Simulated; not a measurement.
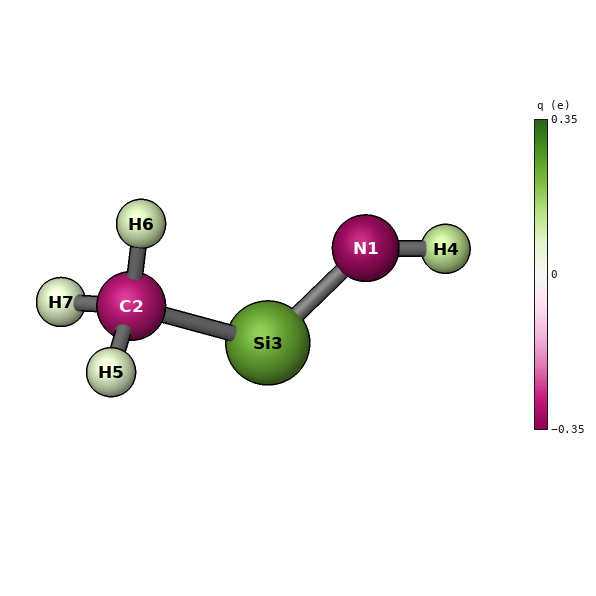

Atoms are coloured by their Mulliken charges. The species is neutral and a spin doublet. Computed geometry: PBE-D4/def2-SVP optimisation. No frequency run is at hand to confirm it as a minimum. Level of theory: UKS PBE-D4/def2-SVP.

**Which atom carries the highest charge (most positive or least negative)?**

Si3 (0.24 e).

**And the lowest?**

N1 (−0.32 e).

Give the Mulliken charges atom by atom.

```
atom  value (e)
  N1      −0.32
  C2      −0.29
 Si3       0.24
  H4       0.13
  H5       0.08
  H6       0.09
  H7       0.08
```

Mulliken values depend strongly on the basis set and can even reverse the polarity of a bond.

Cost: the run behind this (7 atoms in its input) needed 23 s of wall time on 2 threads of Arm Neoverse V2. The host was shared, and the program was a development build.
